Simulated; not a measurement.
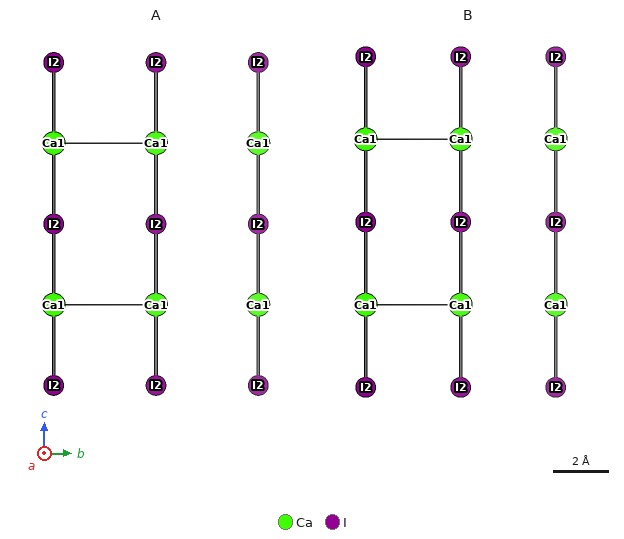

Two geometries of a crystal of CaI (a generated structure, set up in P6/mmm) (coarse preliminary run), drawn at one scale. One is the start of a relaxation, the other its converged end. The picture is a ball-and-stick view of the cell of the calculation, repeated 1 × 2 × 1 with one cell outlined, seen along the a axis.

Method: DFT PBE, scalar-relativistic, plane waves, PAW. Settings: plane-wave cutoff 420 eV; k-point mesh 6 × 6 × 4; occupations gaussian; smearing width 0.1 eV; no spin polarisation; cell and atoms relaxed; force threshold 0.04 eV/Å; at most 70 steps.

Which of the two is the end point?

Structure A is the relaxed one. The atoms keep their places relative to the cell (all moves are under 0.005 Å). Cell: a = b 4.048 → 4.359 Å (+7.7 %), c 6.099 → 5.957 Å (−2.3 %). Volume +13.3 %. Near-neighbour distances that change, for instance: Ca1–I2 3.049 → 2.979 Å. The space group stays P6/mmm (No. 191). After 2 accepted moves (3 points after the start) the energy has fallen by 69.9 meV per atom. All forces vanish by symmetry, so only the cell relaxes. The pressure goes from 0.97 to 0.24 GPa. The SCF was repeated once at an unchanged geometry on a basis and grid sized afresh for the cell, which shifted the energy by 0.4 meV per atom at most. Cost: 6.7 s on 1 thread of Intel(R) Xeon(R) Platinum 8375C CPU @ 2.90GHz (Ice Lake), on a shared host, peak memory 0.43 GiB.
